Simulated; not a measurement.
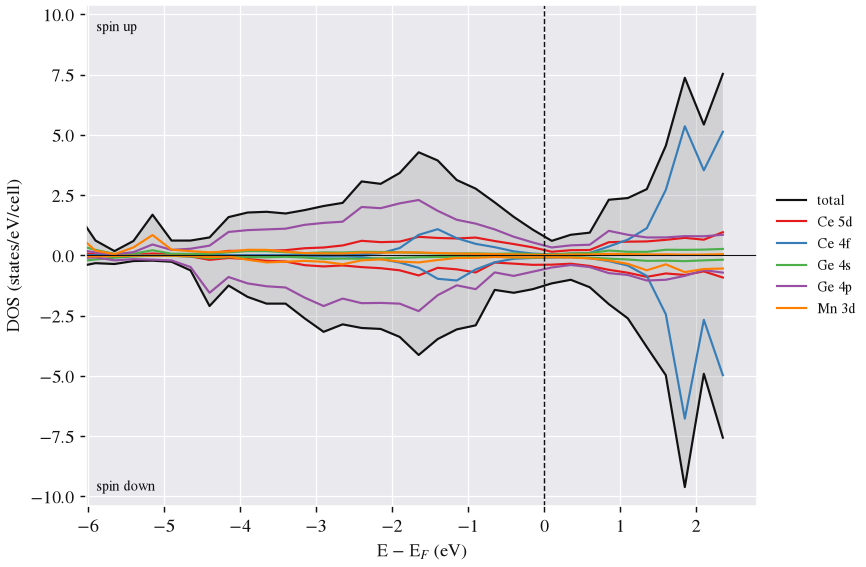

Density of states. Energies are counted from the Fermi level. The partial curves are projected on Löwdin-orthogonalised atomic shells. Spin-down states are drawn negative.

The material is Ce₂MnGe₆, space group Amm2, 9 atoms in the cell, a structure borrowed from another compound.

Method: DFT with r2SCAN, PAW plane waves, Ueff = 2.2 eV on Ce f; Ueff = 6.45 eV on Mn d, spin-polarised, 5×5×5 k mesh, 500 eV cutoff.

### What is the density of states at the Fermi level?

It is a metal. The density of states at the Fermi level is about 2.1 per eV and cell (mean within 0.25 eV), or 0.24 per atom.

### How spin-polarised are the states at the Fermi level?

At the Fermi level spin up gives about 0.84 and spin down about 1.3 states per eV, a polarisation (up − down)/(up + down) of about −0.2.

### Which states dominate at the Fermi level?

By projected weight, the states within 0.3 eV of the Fermi level are Ge 4p (50 %) and Ce 5d (30 %).

### What do the unequal spin channels mean for the moment?

The two spin channels differ: the cell has a net moment of 3.8 μB, with spin up in the majority.

The run may have settled in a state above the lowest, so this need not be the ground state. The structure was built from a prototype or by substitution, so it need not be a known phase. The cell is at 11 GPa in this functional.

Timing: the run behind this (9 atoms in its input) took 9.2 min (wall time) on 2 threads (processor not recorded). The program was a development build.
